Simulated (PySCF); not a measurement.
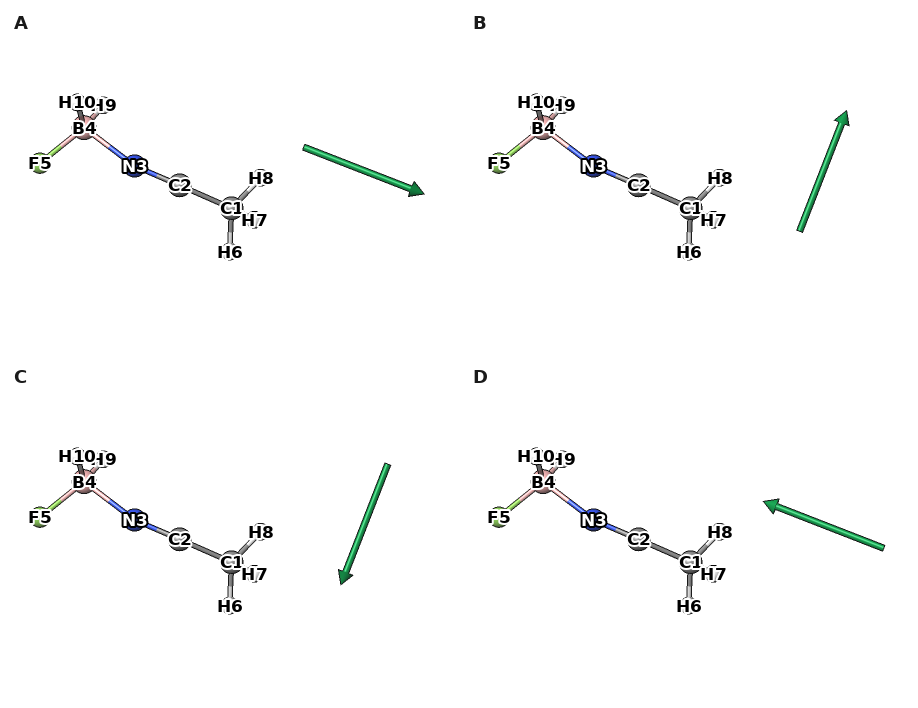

The same molecule four times, each with an arrow. Geometry: a frame of a GFN2-xTB molecular-dynamics simulation, not a minimum. Level of theory: PBE0/def2-SVPD, gas phase (PySCF 2.14.0).

### Which arrow points along the dipole moment, from the negative to the positive end?

A. The dipole moment is 8.12 D; it points from the side of F5 to the side of H7 (the outermost atoms at the two ends).

The TDDFT PBE0/def2-SVPD run behind this (10 atoms in its input) took 27 s of wall time on one thread (processor not recorded).
